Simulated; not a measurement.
# Run report: Ga$_{3}$P, single-point calculation

Ga$_{3}$P (R-3m, 8 atoms in the cell), computed with DFT PBE, scalar-relativistic, plane waves, PAW, no spin polarisation.

The structure was made by swapping elements on the sites of another compound; it need not be a known phase. It belongs to a series of runs on one base structure; here: anti-GeP3 type (R-3m, No. 166). Figures and captions count atoms from 1; the log counts them from 0 in places.

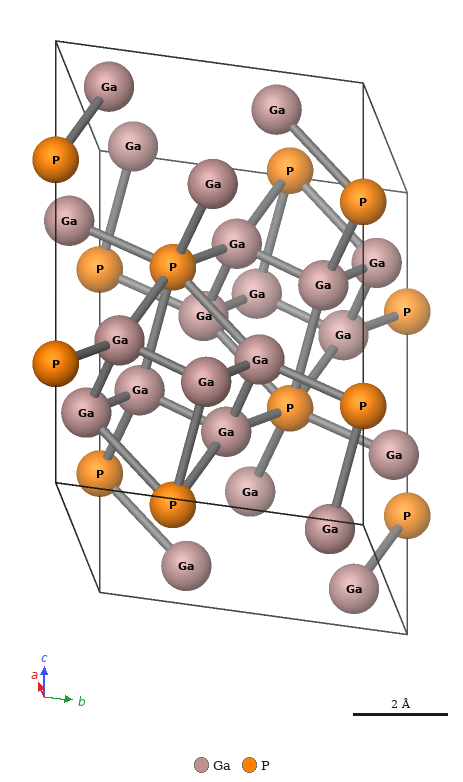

The input geometry (ball-and-stick view of the cell 3 times as large as that of the calculation, set on its symmetry axes, seen at an oblique angle).

Input file
```yaml
crystal:
  lattice:
    - [3.5528519164, 2.0512400103, 3.3368282557]
    - [-3.5528519164, 2.0512400103, 3.3368282557]
    - [0.0, -4.1024800206, 3.3368282557]
  atoms:
    - { symbol: Ga, position: [0.797, 0.252, 0.797] }
    - { symbol: Ga, position: [0.797, 0.797, 0.252] }
    - { symbol: Ga, position: [0.252, 0.797, 0.797] }
    - { symbol: Ga, position: [0.203, 0.748, 0.203] }
    - { symbol: Ga, position: [0.748, 0.203, 0.203] }
    - { symbol: Ga, position: [0.203, 0.203, 0.748] }
    - { symbol: P, position: [0.269, 0.269, 0.269] }
    - { symbol: P, position: [0.731, 0.731, 0.731] }
basis:
  ecutwfc: 420
kpoints:
  mp_grid: { grid: [3, 3, 3] }
hamiltonian:
  xc: pbe
scf:
  occupations: { method: gaussian, width: 0.1 }
  lower_state_search: "off"
output:
  forces: true
  stress: true
  eigenvalues: true
```

Run as:
```bash
dft run input.yaml --threads 1 --pin off --max-ram 2560MiB --backend cpu --events-out ev --progress --plain --runs-dir out
```

What the program printed
```
Engine: dft, x86_64-unknown-linux-gnu
Pseudopotentials: kind: paw
Pseudopotential: Ga, paw, valence charge 13, recommended cutoff 420 eV (normal), Ga.paw
Pseudopotential: P, paw, valence charge 5, recommended cutoff 420 eV (normal), P.paw
Functional definition: PBE
  parameter kappa = 0.804
  parameter beta = 0.06672455060314922
  exchange = pbe_x(kappa = kappa, mu = beta*pi^2/3)
  correlation = pbe_c(beta = beta)
Crystal: 8 atoms, lattice volume = 145.908 Å³
Basis set: ecut = 420 eV, 2825 PW (Γ), exchange–correlation on 72×72×72 points (8 copies of the dense FFT grid, shifted against one another)
Bands: 53, of which v1, the nominal top of the filled ones, is band 44 counted from 1 (43 counted from 0)
Symmetry: 12 space group operations
Space group: R-3m (ITA 166), of the structure as read, at distance tolerance 5.3e-5 Å
k-points: 6 of 27
Non-local potential: Ga, projectors of the file, l = 0: 2, l = 1: 2, l = 2: 3, l = 3: 1
Non-local potential: P, projectors of the file, l = 0: 2, l = 1: 2, l = 2: 2
PAW form: soft (Blöchl's): semilocal exchange-correlation on the pseudo side does not see the compensation charge
PAW one-centre angular grid: Ga, 590 points (default); XC on 64 Gauss nodes
PAW one-centre angular grid: P, 110 points (default); XC on 64 Gauss nodes
Initial density: superposition of atomic densities (neutral atoms: chi_scale 0, normalization atom), corrected by the library's trained network
Initial wavefunctions: pseudopotential atomic-orbital guess
Functional: x = pbe(κ = 0.804, μ = 0.2195149727645171), c = pbe(β = 0.06672455060314922)
SCF iter   1: F=—  HF=-24202.898417 eV  |F-HF|=—  |Δ(HF+E_count)|=         —  Δρ=3.28e-3  dr2=3.38e-2  ethr=1.77e-3  ⟨swp⟩=10.0  Hψ=1321  notcnv=0
preconditioner: auto → Resta (q_TF=auto, 2.508 Å⁻¹)  ε∞=4.8  [insulator: Δε(μ)=0.138 eV  Ē_g=14.763 eV  σ=0.100 eV  W_gap=0.58  n_scr=32 (ndim 8)  ℏωp=28.8 eV  f_vac=0.000  D(μ)=6.59/eV (n_scr^D=62)  ε∞_Penn≈4.8]
SCF iter   2: F=—  HF=-24202.892906 eV  |F-HF|=—  |Δ(HF+E_count)|=   5.51e-3  Δρ=1.69e-3  dr2=8.26e-3  ethr=3.84e-5  ⟨swp⟩=2.3  Hψ=486  notcnv=0  defer=2
SCF iter   3: F=—  HF=-24202.891638 eV  |F-HF|=—  |Δ(HF+E_count)|=   1.27e-3  Δρ=5.06e-4  dr2=3.82e-4  ethr=9.38e-6  ⟨swp⟩=3.0  Hψ=629  notcnv=0
automatic band count: iteration 3 solves 51 bands in place of 53: the levels show a gap, and the empty bands left out lie too high to hold charge; the band table lists the bands solved (type scf.n_extra_bands for more)
SCF iter   4: F=—  HF=-24202.891429 eV  |F-HF|=—  |Δ(HF+E_count)|=   2.10e-4  Δρ=1.80e-4  dr2=4.31e-5  ethr=4.34e-7  ⟨swp⟩=2.0  Hψ=561  notcnv=0
SCF iter   5: F=—  HF=-24202.891437 eV  |F-HF|=—  |Δ(HF+E_count)|=   8.31e-6  Δρ=4.72e-5  dr2=2.76e-6  ethr=4.90e-8  ⟨swp⟩=2.0  Hψ=511  notcnv=0
SCF iter   6: F=-24202.891439 eV  HF=-24202.891439 eV  |F-HF|=3.48e-8  |Δ(HF+E_count)|=   1.63e-6  Δρ=7.53e-6  dr2=9.12e-8  ethr=1.14e-10  ⟨swp⟩=9.2  Hψ=1622  notcnv=0
SCF 1 converged in 6 iterations: F = -24202.891439 eV  dr2 = 9.12e-8
  greatest PAW one-centre occupation: 0.994 electrons in one spin orbital (limit 2), on the Ga atom at site 5 (counted from 0), in its partial waves of l = 2
SCF converged after 6 iterations
Free energy (F): -24202.891439 eV
Harris-Foulkes:  -24202.891439 eV  (|F-HF|=3.48e-8)
Internal energy: -24202.857458 eV  (E = F + TS)
E sigma→0 (E₀):  -24202.874448 eV
Entropy (-TS):   -0.033981 eV (-4.248 meV/atom)
Fermi energy:    9.045685 eV
--- Per-component energies (eV) ---
  E_band       = -235.385606
  E_kinetic    = 841.299105
  E_local      = -12504.060375  (includes V_loc(G=0)·N_el)
  E_nonlocal   = 2596.651574
  E_hartree    = 5870.615475
  E_xc         = -546.827643
  E_vxc        = -480.412632  (∫ρ·V_xc dr)
  E_paw        = -13041.580532  (= ΣΔE_a)
  E_vpaw       = -2430.100343  (= ΣTr[D̂ρ^β])
  E_aug_tail   = -0.000666  (compensation charges beyond the density's cutoff)
  E_ewald      = -7418.954396
  E_smearing   = -0.033981  (= −TS)
  E_closure    = 0.000000  (closes the sum)
  Σ components = -24202.891439   (vs F -24202.891439, Δ=0.00e0)
--- Forces (eV/Å), atoms counted from 1 ---
  atom   1  Ga    -3.58093970     2.06745650    -4.20607868
  atom   2  Ga    -0.00000000    -4.13491300    -4.20607868
  atom   3  Ga     3.58093970     2.06745650    -4.20607868
  atom   4  Ga     3.58093970    -2.06745650     4.20607868
  atom   5  Ga    -3.58093970    -2.06745650     4.20607868
  atom   6  Ga     0.00000000     4.13491300     4.20607868
  atom   7  P      0.00000000    -0.00000000     0.08807572
  atom   8  P     -0.00000000     0.00000000    -0.08807572
  max |Σ_I F_I| component: 1.08e-15 eV/Å
--- Stress (GPa, compression-positive) ---
       24.157814      -0.000000       0.000000
       -0.000000      24.157814      -0.000000
        0.000000      -0.000000       6.665945
  P = ⅓ Tr σ = 18.3272 GPa (183.272 kbar)
--- Band table (eV; the first three rows and the last of 6) ---
  k-point 0: bands = ["-6.6693", "-6.5904", "-6.5904", "-6.3495", "-6.3495", "-6.3345", "-6.2578", "-6.2578", "-6.1994", "-6.1994", "-6.1734", "-6.1610", "-5.8377", "-5.8377", "-5.8264", "-5.8059", "-5.7726", "-5.7323", "-5.7323", "-5.6089", "-5.5807", "-5.5807", "-5.5165", "-5.5165", "-5.5128", "-5.4726", "-5.4726", "-5.3795", "-5.3795", "-5.2127", "-3.3418", "-0.6421", "1.9645", "2.0995", "2.0995", "3.6987", "3.6987", "5.4135", "6.1873", "6.9280", "6.9280", "8.0356", "8.0356", "8.8993", "8.8993", "9.1933", "9.8270", "10.8082", "11.0361", "11.0361", "12.5883"]
  k-point 1: bands = ["-6.6623", "-6.5885", "-6.5732", "-6.3565", "-6.3319", "-6.3198", "-6.2442", "-6.2406", "-6.2036", "-6.1837", "-6.1683", "-6.1402", "-5.8702", "-5.8444", "-5.8211", "-5.7820", "-5.7781", "-5.7487", "-5.7399", "-5.6043", "-5.5987", "-5.5917", "-5.5240", "-5.5099", "-5.5065", "-5.4773", "-5.4749", "-5.4042", "-5.3712", "-5.2382", "-2.8247", "-1.3655", "0.7326", "2.2212", "2.3611", "4.2429", "4.8254", "5.8084", "6.0584", "6.0759", "6.3121", "7.1369", "8.3902", "8.9465", "9.0097", "9.2589", "10.1087", "10.3922", "12.0496", "12.1979", "13.4226"]
  k-point 2: bands = ["-6.6515", "-6.5828", "-6.5556", "-6.3432", "-6.3341", "-6.3131", "-6.2367", "-6.2281", "-6.1869", "-6.1841", "-6.1699", "-6.1258", "-5.8654", "-5.8645", "-5.8310", "-5.7830", "-5.7708", "-5.7405", "-5.7401", "-5.6123", "-5.6026", "-5.5983", "-5.5341", "-5.5194", "-5.5063", "-5.4879", "-5.4727", "-5.4034", "-5.3853", "-5.2559", "-2.4421", "-1.2149", "0.2012", "0.7599", "2.9631", "4.3150", "4.8962", "4.9726", "5.9619", "6.1301", "7.1690", "7.8661", "8.3255", "8.5783", "9.3695", "9.5322", "11.0085", "11.5941", "11.6673", "13.4547", "14.1196"]
  k-point 5: bands = ["-6.6396", "-6.5605", "-6.5550", "-6.3386", "-6.3299", "-6.3040", "-6.2263", "-6.2192", "-6.1814", "-6.1739", "-6.1659", "-6.1154", "-5.8805", "-5.8674", "-5.8407", "-5.7839", "-5.7688", "-5.7473", "-5.7108", "-5.6245", "-5.6125", "-5.6066", "-5.5352", "-5.5237", "-5.5212", "-5.4878", "-5.4798", "-5.4031", "-5.3969", "-5.2732", "-1.7881", "-1.3489", "-0.3765", "1.0770", "1.8181", "3.3967", "3.7202", "4.8827", "7.1207", "7.7513", "7.8871", "8.1639", "9.0115", "9.3365", "10.2133", "10.4209", "10.5307", "11.7242", "11.9676", "12.7700", "13.6154"]
```

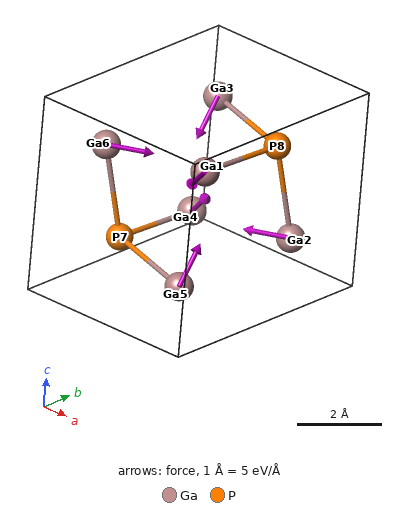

Forces on the atoms as pink arrows (ball-and-stick view of the cell of the calculation, seen at an oblique angle; atoms are numbered from 1 in the order of the input); the smallest are left out. The largest act on all 6 Ga atoms (5.90 eV/Å). The geometry is not a stationary point of this energy.

Summary

```tsv
quantity	value
outcome	converged
space group (tolerance 0.01 Å)	R-3m (166)
electrons treated	88
free energy	−24202.8914 eV
Fermi energy	9.046 eV
gap on the k-point mesh	none (metallic)
pressure	18.33 GPa
largest force (length of the vector)	5.898 eV/Å
hardware	1 thread of Intel Xeon @ 2.50GHz (Skylake/Cascade Lake), 192 GiB of memory available, shared host
wall time	4.2 s
peak memory	0.44 GiB
```
